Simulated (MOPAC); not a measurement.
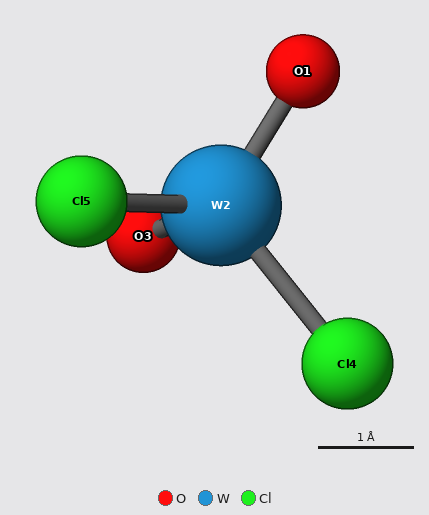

**Figure 1.** The input geometry (ball-and-stick view, seen at a tilt; atoms are numbered from 1 in the order of the input). Sticks mark near contacts. Bond lengths as drawn: Cl–W 2.17 to 2.18 Å and O–W 1.65 to 1.69 Å.

## WCl$_{2}$O$_{2}$: geometry relaxation (part 1 of 2)

- system: WCl$_{2}$O$_{2}$
- method: PM6-DH+, closed shell, dispersion DH+ (MOPAC 23.2.5)

The atoms were displaced at random from an optimised geometry.

Input (mol.mop):
```
GRADIENTS GNORM=0.01 DISP CYCLES=300 CHARGE=0 MULLIK PM6-DH+ AUX(PRECISION=6) T=10M THREADS=1
optimise of Cl2O2W

O     -0.170725    -0.609742     1.636138
W      0.089727    -0.101403     0.084158
O      1.468299    -0.751191    -0.640947
Cl    -1.634232    -0.598537    -1.143016
Cl     0.264780     2.075243     0.045969
```

Launch command:
```bash
mopac mol.mop
```

What the program printed:
```
MOPAC v23.2.5
PM6-DH+ CALCULATION RESULTS

 *  PM6-DH+    - CORRECT DISPERSION AND HYDROGEN BOND TERMS USING PM6-DH+
 *
 *
 *
 *                 CHARGE ON SYSTEM = 0
 *
 *
 *
 *  THREADS=1  - MULTI-THREADING NOT USED
 *  CYCLES=    - DO A MAXIMUM OF 300 STEPS
 *  GNORM      - EXIT WHEN GRADIENT NORM DROPS BELOW 0.010
 *  AUX        - OUTPUT AUXILIARY INFORMATION
 *  GRADIENTS  - ALL GRADIENTS TO BE PRINTED
 *  DISP       - PRINT DISPERSION AND HYDROGEN BOND ENERGIES
 *  MULLIK     - THE MULLIKEN ANALYSIS TO BE PERFORMED
GRADIENTS GNORM=0.01 DISP CYCLES=300 CHARGE=0 MULLIK PM6-DH+ AUX(PRECISION=6) T=10M THREADS=1
 optimise of Cl2O2W

   ATOM   CHEMICAL          X               Y               Z
  NUMBER   SYMBOL      (ANGSTROMS)     (ANGSTROMS)     (ANGSTROMS)

     1       O         -0.17072500  *  -0.60974200  *   1.63613800  *
     2       W          0.08972700  *  -0.10140300  *   0.08415800  *
     3       O          1.46829900  *  -0.75119100  *  -0.64094700  *
     4      Cl         -1.63423200  *  -0.59853700  *  -1.14301600  *
     5      Cl          0.26478000  *   2.07524300  *   0.04596900  *

          CARTESIAN COORDINATES

    NO.       ATOM           X           Y           Z

     1         O         -0.1707     -0.6097      1.6361
     2         W          0.0897     -0.1014      0.0842
     3         O          1.4683     -0.7512     -0.6409
     4        Cl         -1.6342     -0.5985     -1.1430
     5        Cl          0.2648      2.0752      0.0460

 "Third-Generation Hydrogen-Bonding Corrections for Semiempirical QM Methods and Force Fields"

           Empirical Formula: O2 W Cl2  =     5 atoms

      MOLECULAR POINT GROUP   :   C2v

      RHF CALCULATION, NO. OF DOUBLY OCCUPIED LEVELS = 16

          Geometry optimization using EF

          *********************************************
          *                                           *
          *                 WARNING                   *
          *                                           *
          *********************************************

          Dispersion parameters missing for Tungsten

          *********************************************
          *                                           *
          *              END OF WARNING               *
          *                                           *
          *********************************************

          DIAGONAL MATRIX USED AS START HESSIAN
```

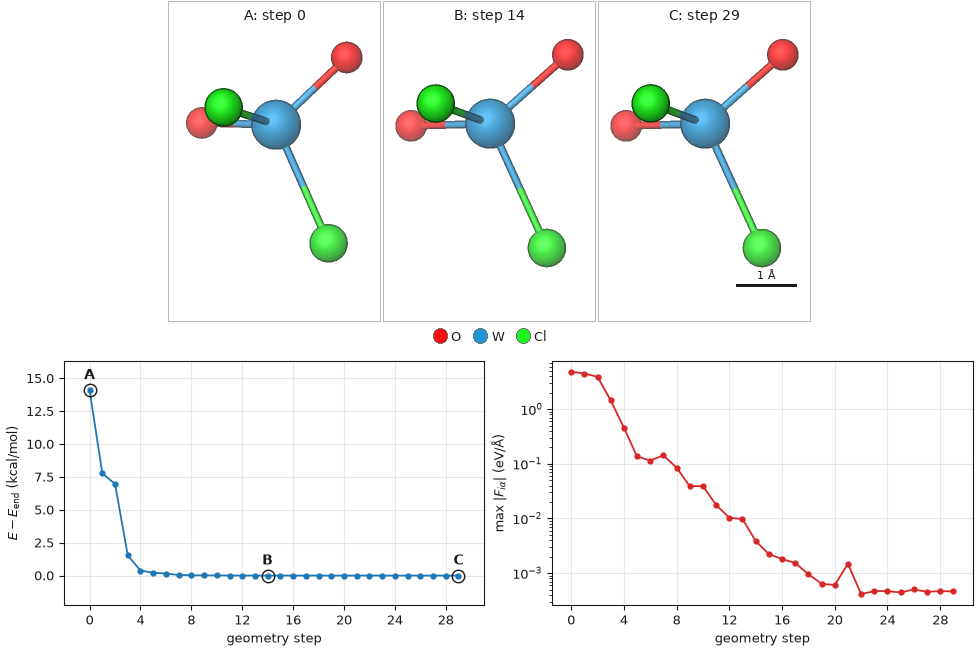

**Figure 2.** Frames of the relaxation (ball-and-stick view, seen at a tilt) above the curves, on which the letters mark them (steps are counted from 0).

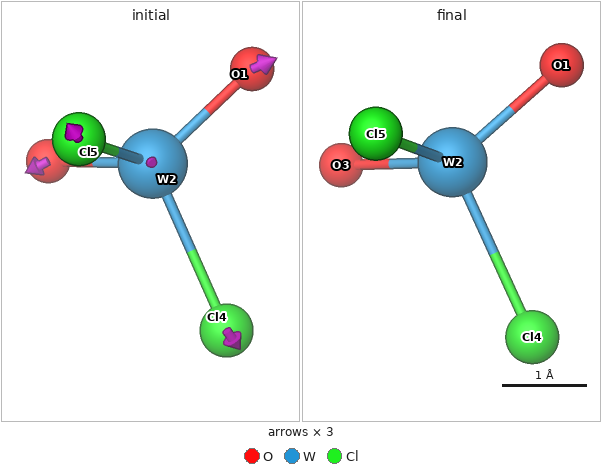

**Figure 3.** Before (left) and after (right) the relaxation, at one scale (ball-and-stick view, seen at a tilt). The pink arrows give the displacements, magnified 3 times. The energy falls by 14.1 kcal/mol in 29 geometry steps. The largest force component goes from 4.9 to 0.00046 eV/Å. O1 moves most after the best rigid fit: 0.12 Å. Largest moves by element: O 0.12 Å, Cl 0.11 Å, W 0.04 Å. Among the contacts that change: W2–Cl4 2.174 → 2.291 Å, W2–Cl5 2.184 → 2.291 Å, O1–W2 1.654 → 1.749 Å, W2–O3 1.688 → 1.749 Å. Among the angles that change: O1–W2–O3 114.4° → 120.7°, O1–W2–Cl4 109.5° → 107.0°. (Atoms are counted from 1 in the order of the input.)

```
 CYCLE:     1 TIME:   0.008 TIME LEFT: 10.00M  GRAD.:   166.807 HEAT: -128.9390
 CYCLE:     2 TIME:   0.008 TIME LEFT: 10.00M  GRAD.:   146.167 HEAT: -135.2647
 CYCLE:     3 TIME:   0.008 TIME LEFT: 10.00M  GRAD.:   148.061 HEAT: -136.0725
 CYCLE:     4 TIME:   0.008 TIME LEFT: 10.00M  GRAD.:    64.548 HEAT: -141.5066
 CYCLE:     5 TIME:   0.000 TIME LEFT: 10.00M  GRAD.:    20.454 HEAT: -142.6592
 CYCLE:     6 TIME:   0.008 TIME LEFT: 10.00M  GRAD.:     6.444 HEAT: -142.8226
 CYCLE:     7 TIME:   0.008 TIME LEFT: 10.00M  GRAD.:     5.006 HEAT: -142.8801
 CYCLE:     8 TIME:   0.000 TIME LEFT: 10.00M  GRAD.:     5.692 HEAT: -142.9923
 CYCLE:     9 TIME:   0.008 TIME LEFT: 10.00M  GRAD.:     3.094 HEAT: -143.0126
 CYCLE:    10 TIME:   0.008 TIME LEFT: 10.00M  GRAD.:     1.993 HEAT: -143.0232
 CYCLE:    11 TIME:   0.000 TIME LEFT: 10.00M  GRAD.:     1.748 HEAT: -143.0279
 CYCLE:    12 TIME:   0.008 TIME LEFT: 10.00M  GRAD.:     0.946 HEAT: -143.0323
 CYCLE:    13 TIME:   0.008 TIME LEFT: 10.00M  GRAD.:     0.497 HEAT: -143.0350
 CYCLE:    14 TIME:   0.000 TIME LEFT: 10.00M  GRAD.:     0.384 HEAT: -143.0354
 CYCLE:    15 TIME:   0.008 TIME LEFT: 10.00M  GRAD.:     0.209 HEAT: -143.0359
 CYCLE:    16 TIME:   0.008 TIME LEFT: 10.00M  GRAD.:     0.118 HEAT: -143.0361
 CYCLE:    17 TIME:   0.000 TIME LEFT: 10.00M  GRAD.:     0.089 HEAT: -143.0361
 CYCLE:    18 TIME:   0.008 TIME LEFT: 10.00M  GRAD.:     0.069 HEAT: -143.0361
 CYCLE:    19 TIME:   0.008 TIME LEFT: 10.00M  GRAD.:     0.039 HEAT: -143.0361
 CYCLE:    20 TIME:   0.008 TIME LEFT: 10.00M  GRAD.:     0.027 HEAT: -143.0361
 CYCLE:    21 TIME:   0.000 TIME LEFT: 10.00M  GRAD.:     0.025 HEAT: -143.0361
 CYCLE:    22 TIME:   0.008 TIME LEFT: 10.00M  GRAD.:     0.060 HEAT: -143.0361
 CYCLE:    23 TIME:   0.000 TIME LEFT: 10.00M  GRAD.:     0.019 HEAT: -143.0361
 CYCLE:    24 TIME:   0.008 TIME LEFT: 10.00M  GRAD.:     0.019 HEAT: -143.0361
 CYCLE:    25 TIME:   0.008 TIME LEFT: 10.00M  GRAD.:     0.019 HEAT: -143.0361
 CYCLE:    26 TIME:   0.000 TIME LEFT: 10.00M  GRAD.:     0.019 HEAT: -143.0361
 CYCLE:    27 TIME:   0.008 TIME LEFT: 10.00M  GRAD.:     0.020 HEAT: -143.0361
 CYCLE:    28 TIME:   0.008 TIME LEFT: 10.00M  GRAD.:     0.019 HEAT: -143.0361
 CYCLE:    29 TIME:   0.008 TIME LEFT: 10.00M  GRAD.:     0.019 HEAT: -143.0361
 CYCLE:    30 TIME:   0.000 TIME LEFT: 10.00M  GRAD.:     0.019 HEAT: -143.0361

 HEAT OF FORMATION IS ESSENTIALLY STATIONARY

 -------------------------------------------------------------------------------
 GRADIENTS GNORM=0.01 DISP CYCLES=300 CHARGE=0 MULLIK PM6-DH+ AUX(PRECISION=6) T=10M THREADS=1
 optimise of Cl2O2W

     GEOMETRY OPTIMISED USING EIGENVECTOR FOLLOWING (EF).
     SCF FIELD WAS ACHIEVED

                              PM6-DH+ CALCULATION

          FINAL HEAT OF FORMATION =       -143.03614 KCAL/MOL =    -598.46322 KJ/MOL

          TOTAL ENERGY            =     -29154.11581 KCAL/MOL = ELECTRONIC ENERGY + CORE-CORE REPULSION
          ENERGY OF ATOMS         =      29011.80825 KCAL/MOL
                              SUM =       -142.30756 KCAL/MOL
          DISPERSION ENERGY       =         -0.72858 KCAL/MOL
                              SUM =       -143.03614 KCAL/MOL = FINAL HEAT OF FORMATION

          TOTAL ENERGY            =      -1264.24212 EV
          ELECTRONIC ENERGY       =      -3134.04610 EV
          CORE-CORE REPULSION     =       1869.80398 EV
          COSMO AREA              =        131.87 SQUARE ANGSTROMS
          COSMO VOLUME            =        123.79 CUBIC ANGSTROMS

          GRADIENT NORM           =          0.01877          =       0.00839 PER ATOM
          IONIZATION POTENTIAL    =         10.179352 EV
          HOMO LUMO ENERGIES (EV) =        -10.179 -0.666
          NO. OF FILLED LEVELS    =         16
          MOLECULAR WEIGHT        =        286.7548         POINT GROUP:  C2v

          MOLECULAR DIMENSIONS (Angstroms)

            Atom       Atom       Distance
           Cl     5   Cl     4     3.70326
            O     1    O     3     3.04012
           Cl     4    O     3     2.21446

          SCF CALCULATIONS        =         31

          WALL-CLOCK TIME         =      0.180 SECONDS
          COMPUTATION TIME        =      0.181 SECONDS

       FINAL  POINT  AND  DERIVATIVES

   PARAMETER     ATOM    TYPE            VALUE        GRADIENT
      1          1  O    CARTESIAN X    -0.253380     -0.005954  KCAL/ANGSTROM
      2          1  O    CARTESIAN Y    -0.589302     -0.001791  KCAL/ANGSTROM
      3          1  O    CARTESIAN Z     1.731745     -0.001302  KCAL/ANGSTROM
      4          2  W    CARTESIAN X     0.112205     -0.000775  KCAL/ANGSTROM
      5          2  W    CARTESIAN Y    -0.115881      0.000622  KCAL/ANGSTROM
      6          2  W    CARTESIAN Z     0.087851      0.001722  KCAL/ANGSTROM
      7          3  O    CARTESIAN X     1.520774      0.004050  KCAL/ANGSTROM
      8          3  O    CARTESIAN Y    -0.751807      0.003126  KCAL/ANGSTROM
      9          3  O    CARTESIAN Z    -0.731652      0.005545  KCAL/ANGSTROM
     10          4 Cl    CARTESIAN X    -1.708270      0.008556  KCAL/ANGSTROM
     11          4 Cl    CARTESIAN Y    -0.670153     -0.002685  KCAL/ANGSTROM
     12          4 Cl    CARTESIAN Z    -1.187332     -0.010655  KCAL/ANGSTROM
     13          5 Cl    CARTESIAN X     0.307904     -0.005874  KCAL/ANGSTROM
     14          5 Cl    CARTESIAN Y     2.166511      0.000738  KCAL/ANGSTROM
     15          5 Cl    CARTESIAN Z     0.078582      0.004691  KCAL/ANGSTROM

   ATOM   CHEMICAL          X               Y               Z
  NUMBER   SYMBOL      (ANGSTROMS)     (ANGSTROMS)     (ANGSTROMS)

     1       O         -0.25337959  *  -0.58930171  *   1.73174532  *
     2       W          0.11220539  *  -0.11588074  *   0.08785091  *
     3       O          1.52077407  *  -0.75180741  *  -0.73165153  *
     4      Cl         -1.70827006  *  -0.67015318  *  -1.18733205  *
     5      Cl          0.30790370  *   2.16651097  *   0.07858189  *

                             CARTESIAN COORDINATES

   1    O       -0.253379586    -0.589301713     1.731745325
   2    W        0.112205386    -0.115880738     0.087850911
   3    O        1.520774070    -0.751807414    -0.731651526
   4   Cl       -1.708270056    -0.670153180    -1.187332055
   5   Cl        0.307903701     2.166510971     0.078581888

           Empirical Formula: O2 W Cl2  =     5 atoms

      MOLECULAR POINT GROUP   :   C2v

                  EIGENVALUES
 -28.39324 -28.07540 -25.15732 -24.77132 -17.60151 -14.78577 -14.28955 -13.66505
 -12.95189 -12.55024 -12.47887 -10.97161 -10.58873 -10.55600 -10.54753 -10.17935
  -0.66568  -0.23477   0.15962   1.67213   1.68623   2.50701   2.59093   5.48087
   5.78735  85.93245  85.99545  86.24558  86.41387  86.42097  86.46960  86.65636
  86.92049  86.95555  87.10121

              NET ATOMIC CHARGES AND DIPOLE CONTRIBUTIONS

  ATOM NO.   TYPE          CHARGE      No. of ELECS.   s-Pop       p-Pop       d-Pop
    1          O          -0.314891        6.3149     1.67308     4.64182
    2          W           0.496848        5.5032     0.96853     1.35942     3.17520
    3          O          -0.314872        6.3149     1.67306     4.64181
    4         Cl           0.066490        6.9335     1.98877     4.94242     0.00232
    5         Cl           0.066425        6.9336     1.98878     4.94248     0.00232
 DIPOLE           X         Y         Z       TOTAL
 POINT-CHG.    -2.096     2.229    -1.657     3.480
 HYBRID         0.340    -0.362     0.269     0.565
 SUM           -1.756     1.867    -1.388     2.915

          ATOMIC ORBITAL ELECTRON POPULATIONS

     Atom    s        px        py        pz      x^2-y^2     xz        z^2       yz        xy
    1  O   1.67308   1.47493   1.49952   1.66736
    2  W   0.96853   0.44822   0.49132   0.41987   0.66525   0.65494   0.63129   0.63461   0.58911
    3  O   1.67306   1.63072   1.51468   1.49641
    4 Cl   1.98877   1.51849   1.72865   1.69528   0.00057   0.00099   0.00032   0.00016   0.00028
    5 Cl   1.98878   1.78905   1.32372   1.82971   0.00116   0.00009   0.00045   0.00032   0.00029

           MULLIKEN POPULATION ANALYSIS

        MULLIKEN POPULATIONS AND CHARGES

      NO.  ATOM   POPULATION      CHARGE
        1    O     6.352320     -0.352320
        2    W     5.165475      0.834525
        3    O     6.352302     -0.352302
        4   Cl     7.064924     -0.064924
        5   Cl     7.064979     -0.064979

 *                    *
 * JOB ENDED NORMALLY *
 *                    *

 TOTAL JOB TIME:             0.18 SECONDS

 == MOPAC DONE ==
```

Trajectory as extended XYZ (Å, eV, eV/Å), 30 frames, from step=0 to step=29:
```
5
Properties=species:S:1:pos:R:3:forces:R:3 step=0 energy=-5.59133
O    -0.1707   -0.6097    1.6361   -1.2075  -1.3166   4.8758
W     0.0897   -0.1014    0.0842    0.0996   0.9234  -1.8903
O     1.4683   -0.7512   -0.6409    2.6730  -1.0961  -1.8059
Cl   -1.6342   -0.5985   -1.1430   -1.7709  -0.5851  -1.2199
Cl    0.2648    2.0752    0.0460    0.2058   2.0745   0.0403
5
Properties=species:S:1:pos:R:3:forces:R:3 step=1 energy=-5.86563
O    -0.1919   -0.6418    1.8066    0.2165   1.2122  -3.3262
W     0.0918   -0.0930    0.0559    0.3973  -2.0024   4.4987
O     1.5101   -0.7828   -0.6847    0.2659   0.0512  -0.4913
Cl   -1.6590   -0.6166   -1.1755   -1.0252  -0.3593  -0.6837
Cl    0.2710    2.1170    0.0577    0.1455   1.0983   0.0026
5
Properties=species:S:1:pos:R:3:forces:R:3 step=2 energy=-5.90066
O    -0.1975   -0.6311    1.7666   -0.2976  -0.2021   0.9491
W     0.0990   -0.1165    0.1508    2.8211  -0.8533  -3.9229
O     1.5410   -0.7982   -0.8019   -2.9290   1.4579   2.1412
Cl   -1.6977   -0.6302   -1.2530    0.4067   0.0776   0.6158
Cl    0.2762    2.1872    0.0248   -0.0013  -0.4802   0.2168
```
